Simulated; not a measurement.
# Sr₂SO: Wannier-function calculation (part 1 of 2)

- system: Sr₂SO (P4/mmm, 4 atoms in the cell)
- method: maximally localised Wannier functions of HSE06 bands, plane waves, PAW, no spin polarisation (unnamed code)

The structure was built on a prototype by a generator; it need not be a known phase. The geometry comes from this level: r2SCAN. It belongs to a series of runs on one base structure; here: anion s p. Figures and captions count atoms from 1; the log counts them from 0 in places.

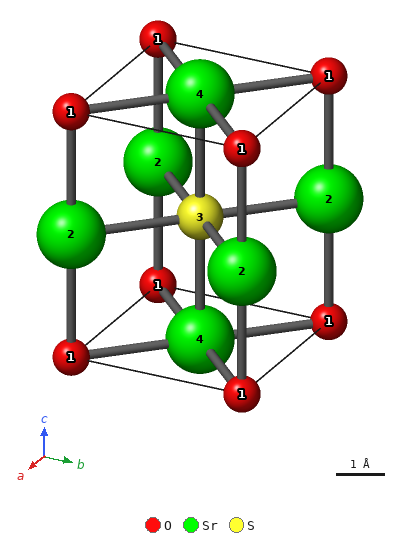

Fig. 1: The structure (ball-and-stick view of the cell of the calculation, seen at an oblique angle; atoms are numbered from 1 in the order of the input). An atom can appear more than once, as a periodic image.

**Summary**

| quantity | value |
| --- | --- |
| outcome | converged |
| space group (tolerance 0.01 Å) | P4/mmm (123) |
| electrons treated | 32 |
| free energy | −8569.9055 eV |
| total spread of the Wannier functions | 11.668 Å² |
| Fermi energy | 5.666 eV |
| gap on the k-point mesh | 3.41 eV |
| hardware | 4 threads of Arm Neoverse V2, 24 GiB of memory available, shared host |
| wall time | 81 s (CPU time 4.9 min) |
| peak memory | 1.6 GiB |

**Input file**
```yaml
crystal:
  lattice:
    - [4.0208837638, 0.0, 0.0]
    - [0.0, 4.0208837638, 0.0]
    - [0.0, 0.0, 5.691892695]
  atoms:
    - { symbol: O, position: [0.0, 0.0, 0.0] }
    - { symbol: Sr, position: [0.0, 0.0, 0.5] }
    - { symbol: S, position: [0.5, 0.5, 0.5] }
    - { symbol: Sr, position: [0.5, 0.5, 0.0] }
kpoints:
  mp_grid: { grid: [4, 4, 4] }
  band_path:
    path:
      - [0.0, 0.0, 0.0]
      - [0.0, 0.5, 0.0]
      - [0.5, 0.5, 0.0]
      - [0.0, 0.0, 0.5]
      - [0.0, 0.5, 0.5]
      - [0.5, 0.5, 0.5]
    npoints: 1
hamiltonian:
  xc: hse06
scf:
  occupations: { method: fixed }
  n_extra_bands: 6
output:
  forces: false
  stress: false
  eigenvalues: true
  wannier:
    kmesh: [4, 4, 4]
    projections:
      - { species: O, l: s, shell: 2 }
      - { species: O, l: p, shell: 2 }
      - { species: S, l: s, shell: 3 }
      - { species: S, l: p, shell: 3 }
    minimise: true
    write_hr: true
    conv_tol: 1.0e-08
    max_iter: 3000
  write_density: true
  write_potential: true
  elf: true
  volumetric_format: npy
```

**File wannier.win**
```
! dft wannier90 interface
! projections by site (counted from 0) and shell: 0 2S, 0 2P, 2 3S, 2 3P
! states of the run's bands (counted from 1): 10-16, combinations of 3-9
! their least projectability: 0.8883
num_bands = 8
num_wann  = 8
num_iter  = 2000
conv_tol = 1e-8
conv_window = 5
guiding_centres = true
write_hr = true

begin unit_cell_cart
Ang
             4.0208837638                      0.0                      0.0
                      0.0             4.0208837638                      0.0
                      0.0                      0.0              5.691892695
end unit_cell_cart

begin atoms_frac
O                        0.0                      0.0                      0.0
Sr                       0.0                      0.0                      0.5
S                        0.5                      0.5                      0.5
Sr                       0.5                      0.5                      0.0
end atoms_frac

mp_grid = 4 4 4
```

Launched with:
```bash
dft run input.yaml --threads 4 --pin off --max-ram 3686MiB --backend cpu --events-out ev --progress --plain --runs-dir out
```

**What the program printed**
```
scf.n_extra_bands = 6 over 16 filled bands (N_el = 32.0): the run solves 22 bands
Engine: dft, aarch64-unknown-linux-gnu
Pseudopotentials: kind: paw
Pseudopotential: O, paw, valence charge 6, recommended cutoff 420 eV (normal), O.paw
Pseudopotential: Sr, paw, valence charge 10, recommended cutoff 420 eV (normal), Sr.paw
Pseudopotential: S, paw, valence charge 6, recommended cutoff 420 eV (normal), S.paw
Functional definition: HSE06
  parameter a = 0.25
  parameter omega = 0.11/bohr
  exchange = pbe_x - a*pbe_x_sr(omega) + a*exact_x_sr(omega)
  correlation = pbe_c
davidson cushion auto → on  (no smearing: the cushion is to keep the highest requested band from converging to the state above it; pin scf.eigensolver.cushion to override)
Crystal: 4 atoms, lattice volume = 92.024 Å³
Basis set: ecut = 420 eV, 1827 PW (Γ)
Bands: 22, of which v1, the nominal top of the filled ones, is band 16 counted from 1 (15 counted from 0)
Symmetry: 16 space group operations
Space group: P4/mmm (ITA 123), of the structure as read, at distance tolerance 4.5e-5 Å
k-points: 18 of 64
Non-local potential: O, projectors of the file, l = 0: 2, l = 1: 2, l = 2: 1
Non-local potential: Sr, projectors of the file, l = 0: 3, l = 1: 2, l = 2: 2
Non-local potential: S, projectors of the file, l = 0: 2, l = 1: 2, l = 2: 2
PAW form: soft (Blöchl's): semilocal exchange-correlation on the pseudo side does not see the compensation charge
PAW frozen core: O, regenerated for the run's functional, and the local potential with it (the file was generated under x = pbe(κ = 0.804, μ = 0.2195149727645171), c = pbe(β = 0.06672455060314922))
PAW frozen core: Sr, regenerated for the run's functional, and the local potential with it (the file was generated under x = pbe(κ = 0.804, μ = 0.2195149727645171), c = pbe(β = 0.06672455060314922))
PAW frozen core: S, regenerated for the run's functional, and the local potential with it (the file was generated under x = pbe(κ = 0.804, μ = 0.2195149727645171), c = pbe(β = 0.06672455060314922))
PAW one-centre angular grid: O, 110 points (default); XC on 96 Gauss nodes
PAW one-centre angular grid: Sr, 110 points (default); XC on 64 Gauss nodes
PAW one-centre angular grid: S, 110 points (default); XC on 64 Gauss nodes
Initial density: superposition of atomic densities (neutral atoms: chi_scale 0, normalization atom), corrected by the library's trained network
Initial wavefunctions: pseudopotential atomic-orbital guess
Functional: x = pbe(κ = 0.804, μ = 0.2195149727645171), c = pbe(β = 0.06672455060314922), warm-up for x = pbe(κ = 0.804, μ = 0.2195149727645171) + 0.25 (exact − pbe) at short range (hse, ω = 0.20786987370883472 Å⁻¹), c = pbe(β = 0.06672455060314922); HSE06 as pw.x's `hse` composes it (authors' and Libxc's form: `xc: wpbeh`)
SCF iter   1: F=—  HF=-8564.327296 eV  |F-HF|=—  |Δ(HF+E_count)|=         —  Δρ=1.48e-3  dr2=3.24e-3  ethr=1.77e-3  ⟨swp⟩=10.7  Hψ=2184  notcnv=0
preconditioner: auto → none  [insulator: Δε(μ)=2.292 eV  Ē_g=14.409 eV  n_scr=20 (ndim 8)  ℏωp=20.5 eV  f_vac=0.000]
SCF iter   2: F=-8564.327275 eV  HF=-8564.327373 eV  |F-HF|=9.89e-5  |Δ(HF+E_count)|=   7.71e-5  Δρ=6.87e-4  dr2=3.65e-4  ethr=1.01e-5  ⟨swp⟩=5.4  Hψ=1421  notcnv=0  defer=5
SCF 1 stopped early in 2 iterations: F = -8564.327275 eV  dr2 = 3.65e-4
  greatest PAW one-centre occupation: 0.987 electrons in one spin orbital (limit 2), on the Sr atom at site 1 (counted from 0), in its partial waves of l = 0
Initial density: handed on by an earlier stage of this run
Initial wavefunctions: those handed on with the density
Functional: x = pbe(κ = 0.804, μ = 0.2195149727645171) + 0.25 (exact − pbe) at short range (hse, ω = 0.20786987370883472 Å⁻¹), c = pbe(β = 0.06672455060314922); HSE06 as pw.x's `hse` composes it (authors' and Libxc's form: `xc: wpbeh`)
Exchange kernel: α = 0.2500, screened, ω = 0.2079 Å⁻¹, Wigner–Seitz truncation, v(0) = 1039.0152 eV·Å³, q-mesh 4×4×4, nearest image of the exchange supercell L = 16.08 Å, pair-density grid 24×24×27, without the augmentation charges, whose exchange is taken in its separable form by FFT convolution over the k-point mesh (sized by the pseudopotential files, 27×27×40 at the most), smooth part of the exact exchange by density-matrix convolution
Frozen-core exchange: fock
SCF iter   1: F=—  HF=-8569.916964 eV  |F-HF|=—  |Δ(HF+E_count)|=         —  Δρ=6.44e-3  dr2=7.47e-2  ethr=1.14e-5  ⟨swp⟩=6.1  Hψ=1795  notcnv=0
preconditioner: auto → none  [insulator: Δε(μ)=3.653 eV  Ē_g=16.375 eV  n_scr=20 (ndim 8)  ℏωp=20.5 eV  f_vac=0.000]
SCF iter   2: F=—  HF=-8569.909351 eV  |F-HF|=—  |Δ(HF+E_count)|=   7.61e-3  Δρ=8.73e-3  dr2=5.92e-2  ethr=1.14e-5  ⟨swp⟩=4.8  Hψ=1461  notcnv=0
SCF iter   3: F=—  HF=-8569.897559 eV  |F-HF|=—  |Δ(HF+E_count)|=   1.18e-2  Δρ=1.64e-3  dr2=3.31e-3  ethr=1.14e-5  ⟨swp⟩=4.3  Hψ=1209  notcnv=0
SCF iter   4: F=—  HF=-8569.905687 eV  |F-HF|=—  |Δ(HF+E_count)|=   8.13e-3  Δρ=7.61e-4  dr2=9.36e-4  ethr=6.93e-6  ⟨swp⟩=3.8  Hψ=1178  notcnv=0
iter 5 solved again at ethr=3.58e-8 eV; its pass at ethr=2.75e-6 eV (dr2=1.15e-5 eV) is discarded
SCF iter   5: F=—  HF=-8569.905438 eV  |F-HF|=—  |Δ(HF+E_count)|=   2.49e-4  Δρ=1.28e-4  dr2=1.99e-5  ethr=3.58e-8  ⟨swp⟩=4.3  Hψ=2094  notcnv=0
SCF iter   6: F=—  HF=-8569.905546 eV  |F-HF|=—  |Δ(HF+E_count)|=   1.08e-4  Δρ=1.16e-4  dr2=1.17e-5  ethr=3.58e-8  ⟨swp⟩=4.5  Hψ=1403  notcnv=0
SCF iter   7: F=-8569.905543 eV  HF=-8569.905543 eV  |F-HF|=1.92e-8  |Δ(HF+E_count)|=   2.80e-6  Δρ=9.80e-6  dr2=2.08e-7  ethr=3.58e-8  ⟨swp⟩=3.0  Hψ=1066  notcnv=0
SCF 2 stopped early in 7 iterations: F = -8569.905543 eV  dr2 = 2.08e-7
hybrid outer 1: dexx = +1.005e-2 eV, tail = 9.68e-6 eV
Exchange kernel: α = 0.2500, screened, ω = 0.2079 Å⁻¹, Wigner–Seitz truncation, v(0) = 1039.0152 eV·Å³, q-mesh 4×4×4, nearest image of the exchange supercell L = 16.08 Å, pair-density grid 24×24×27, without the augmentation charges, whose exchange is taken in its separable form by FFT convolution over the k-point mesh (sized by the pseudopotential files, 27×27×40 at the most), smooth part of the exact exchange by density-matrix convolution
Frozen-core exchange: fock
SCF iter   1: F=—  HF=-8569.905520 eV  |F-HF|=—  |Δ(HF+E_count)|=         —  Δρ=4.19e-5  dr2=1.24e-6  ethr=1.51e-7  ⟨swp⟩=3.4  Hψ=1035  notcnv=0
preconditioner: auto → none  [insulator: Δε(μ)=3.411 eV  Ē_g=16.354 eV  n_scr=20 (ndim 8)  ℏωp=20.5 eV  f_vac=0.000]
iter 2 solved again at ethr=1.13e-10 eV; its pass at ethr=3.78e-9 eV (dr2=3.62e-8 eV) is discarded
SCF iter   2: F=-8569.905520 eV  HF=-8569.905520 eV  |F-HF|=1.00e-8  |Δ(HF+E_count)|=   2.21e-7  Δρ=1.35e-5  dr2=4.74e-8  ethr=1.13e-10  ⟨swp⟩=3.8  Hψ=2133  notcnv=0
SCF 3 converged in 2 iterations: F = -8569.905520 eV  dr2 = 4.74e-8
```

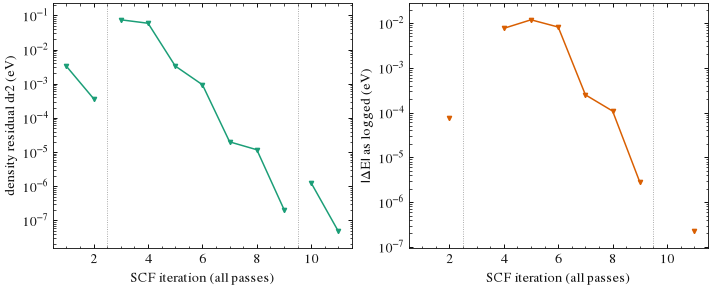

Fig. 2: Convergence of the self-consistent field: density residual dr2 and size of the energy change against the SCF iteration. The run starts with a semilocal functional; after that each stretch between dotted lines is one SCF of the hybrid functional between two exact rebuilds of the exchange operator by the outer loop. Early passes are stopped at a loose threshold. The passes take 2, 7 and 2 iterations.

```
hybrid outer 2: dexx = +1.443e-7 eV, tail = 1.17e-7 eV, Δε = 1.21e-3 eV (about 1.38e-4 eV left of the loop's levels)
the search or the solves at the SCF's close seem to have found levels that the self-consistency loop had missed (the run counts 1). By its estimate they hold under 1e-12 electrons; where the run keeps them, the occupations were computed again with them
NSCF: frozen V_eff on 6 k-points
NSCF: frozen V_eff on 22 k-points
the Wannier pass solved 22 of the 64 points of its mesh, and has the states at the others by symmetry: states obtained by the crystal's operations at points that were solved too leave a residual of 1.70e-13 eV (read by the count's bands and the next), within 6.67e-6 eV
hybrid SCF converged: 2 outer / 9 inner (+2 warm-up), last move |dexx| = 1.44e-7 eV, tail = 1.17e-7 eV
Stability not checked: this state was not tested for a lower state beside it, because the functional holds exact exchange (a hybrid, or Hartree-Fock), whose exchange loop this test does not read (fock_operator; see scf.lower_state_search)
Free energy (F): -8569.905520 eV
Frozen-core exchange: fock
Harris-Foulkes:  -8569.905520 eV  (|F-HF|=1.00e-8)
Internal energy: -8569.905520 eV  (E = F + TS)
E sigma→0 (E₀):  -8569.905520 eV
Fermi energy:    5.665714 eV
--- Per-component energies (eV) ---
  E_band       = -225.158854
  E_kinetic    = 774.891362
  E_local      = -1683.734703  (includes V_loc(G=0)·N_el)
  E_nonlocal   = 478.099972
  E_hartree    = 444.402761
  E_xc         = -416.598700
  E_vxc        = -406.813719  (∫ρ·V_xc dr)
  E_exx        = -77.477749  (= α·E_x^exact, valence–valence)
  E_paw        = -6179.105523  (= ΣΔE_a)
  E_vpaw       = -121.455245  (= ΣTr[D̂ρ^β])
  E_aug_tail   = 0.002340  (compensation charges beyond the density's cutoff)
  E_ewald      = -1909.521242
  E_core_change = -0.864039  (= ΣΔE_core)
  E_smearing   = -0.000000  (= −TS)
  E_closure    = 0.000000  (closes the sum)
  Σ components = -8569.905520   (vs F -8569.905520, Δ=1.82e-12)
--- Band table (eV; the first three rows and the last of 18) ---
  k-point 0: bands = ["-29.7772", "-29.7082", "-10.8836", "-10.6032", "-10.6032", "-10.4593", "-10.3680", "-10.3680", "-10.3593", "-6.7396", "4.2747", "5.1131", "5.1131", "5.6466", "5.6657", "5.6657", "9.0777", "9.9400", "11.7214", "11.7214", "12.1123", "12.5485"]
  k-point 1: bands = ["-29.7710", "-29.7142", "-10.9824", "-10.7785", "-10.5867", "-10.5867", "-10.3842", "-10.3842", "-9.9811", "-6.5149", "3.7725", "5.0716", "5.0792", "5.0792", "5.6001", "5.6001", "9.2361", "10.6144", "11.6346", "12.3255", "12.3255", "12.6113"]
```
